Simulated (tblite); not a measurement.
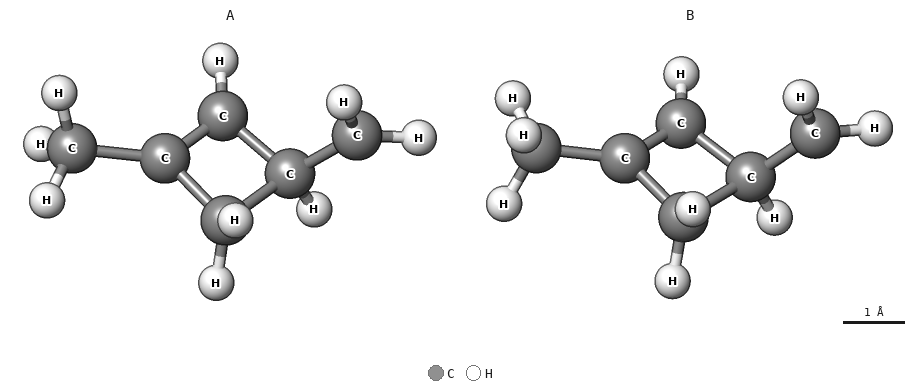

Two geometries of C₆H₉ (multiplicity 2), drawn at one scale. One is the start of a relaxation, the other its converged end. Style: ball-and-stick. Shown at a tilt.

Method: tblite 0.8.0, GFN2-xTB geometry optimisation, gas phase. 

### Which of the two is the end point?

Structure B is the relaxed one. The largest move after the best rigid fit is that of an H atom, 0.85 Å. By element the largest moves are H 0.85 Å, C 0.18 Å. Among the contacts that change: C–C 1.552 → 1.482 Å, C–C 1.494 → 1.533 Å, C–C 1.487 → 1.456 Å, C–C 1.523 → 1.507 Å. Among the angles between lasting bonds that change: C–C–H 116.2° → 112.9°, C–C–H 132.1° → 135.3°, C–C–H 132.7° → 130.0°. Groups turn about C–C by about 55°. The energy falls by 17.5 kJ/mol in 111 geometry steps.

Timing: the GFN2-xTB geometry optimisation behind this (15 atoms in its input) took 0.52 s on one thread of Arm Neoverse V1, with a peak memory of 0.18 GiB. The host was shared with other jobs.
